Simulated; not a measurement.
## Electronic structure of CH6AlN···H2 in real space

The calculation's input:

```
crystal:
  periodic: [false, false, false]
  atoms:
    - { symbol: Al, position_ang: [0.0, 0.0, 0.0] }
    - { symbol: H, position_ang: [0.0, 0.0, 1.91] }
    - { symbol: H, position_ang: [1.351, 0.0, -0.78] }
    - { symbol: C, position_ang: [-1.706, 0.0, -0.985] }
    - { symbol: H, position_ang: [-2.2662, -0.9305, -0.7558] }
    - { symbol: H, position_ang: [-2.3102, 0.8797, -0.6796] }
    - { symbol: H, position_ang: [-1.5043, 0.0508, -2.0753] }
    - { symbol: "N", position_ang: [0.0928, -2.1047, 0.7] }
    - { symbol: H, position_ang: [-0.4256, -2.8627, 0.1705] }
    - { symbol: H, position_ang: [0.6555, -2.3517, 1.5637] }
    - { symbol: H, position_ang: [0.0453, -1.027, 1.8385] }
basis:
  gaussian: { orbitals: def2-SVP }
hamiltonian:
  xc: hf
relax:
  f_tol: 0.15
  max_steps: 25
  restrain:
    - { distance: [0, 7], at: 1.92, k: 30.0 }
    - { distance: [10, 1], at: 0.66, k: 30.0 }
    - { distance: [0, 1], at: 2.76, k: 30.0 }
    - { distance: [10, 7], at: 2.26, k: 30.0 }
output:
  orbitals: {}
```

Command:

```sh
dft run input.yaml --threads 1 --pin off --max-ram 2048MiB --backend cpu --events-out ev --progress --plain --runs-dir out
```

The fields are those of the run's last geometry, not of the input's.

Not at a stationary point (largest force 1.7 eV/Å).

The calculation used RHF/def2-SVP.

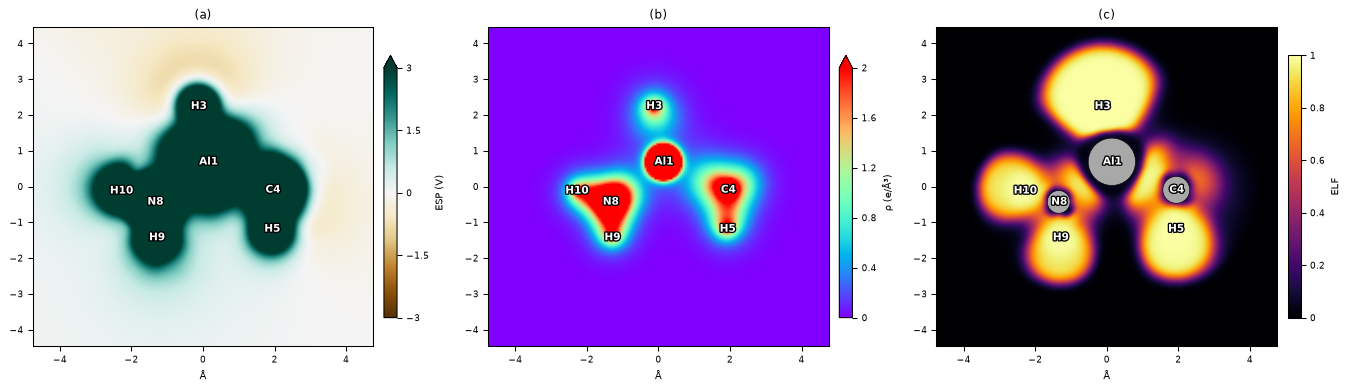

Figure 1. (a) molecular electrostatic potential; (b) total electron density; (c) electron localisation function on the plane of atoms H3, Al1 and N8. Grey discs cover the atomic cores in the ELF map.

Interpret the plot.

Answer. The plane passes through Al, H, C and N nuclei. Al–N (1.86 Å): ρ is about 0.72 e/Å³ halfway; the ELF peaks at about 0.95 between the atoms: a polar covalent bond. C–Al (1.96 Å): ρ is about 0.74 e/Å³ halfway; the ELF peaks at about 1 between the atoms: a polar covalent bond. N–H (1.00 Å): ρ at the midpoint is about 2.8 e/Å³; the ELF climbs to about 1 towards the hydrogen, as it does in any bond to H (a covalent bond by its length). C–H (1.09 Å): ρ at the midpoint is about 1.9 e/Å³; the ELF climbs to about 1 towards the hydrogen; a covalent bond by its length. Al–H (1.58 Å): ρ is about 0.54 e/Å³ halfway; the ELF climbs to about 1 towards the hydrogen. Outside the dense part of the complex the potential is most negative (−0.8 V) near H3.

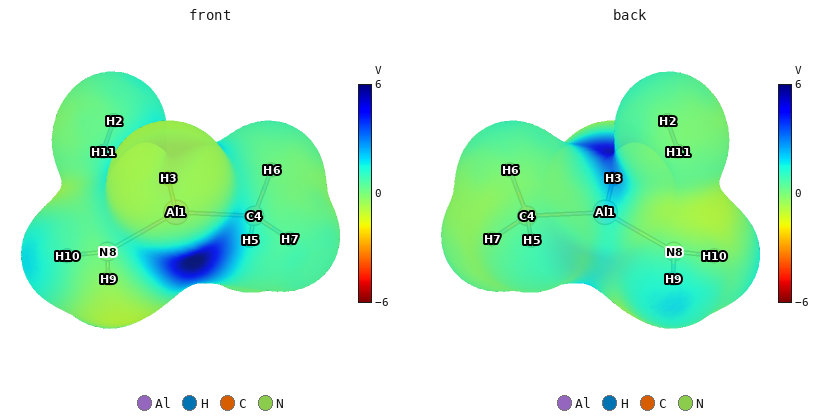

Figure 2. The electrostatic potential painted on the density surface at 0.004 e/bohr³, seen from the front and from behind; red is negative and blue positive.

Which sites attract a positive test charge, and which a negative one?

Answer. A positive charge is drawn to the negative regions and a negative charge to the positive ones. The most negative region (about −1.1 V, or −25 kcal/mol for a unit charge) lies over N8, the most positive (about +5.5 V, or +127 kcal/mol for a unit charge) over Al1. N8 is a likely acceptor of a hydrogen bond.

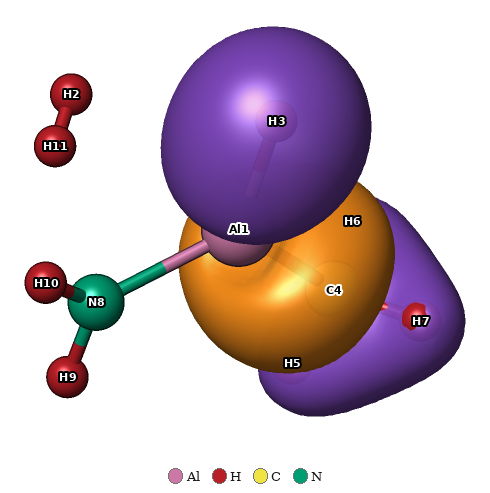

Figure 3. The HOMO−1 at ±0.1 Å⁻³ᐟ² (orange and purple are the two phases), seen at a tilt.

Where does this orbital lie, and at what energy?

Answer. Its weight (Hirshfeld) is mainly on C4 (about 40 %), Al1 (about 25 %) and H3 (about 20 %). Its energy is −11.10 eV.

The run behind this (11 atoms in its input) needed 22 s on one thread of Arm Neoverse V1, with a peak memory of 0.14 GiB. The host was shared, so the time is rough. The program was a development build.
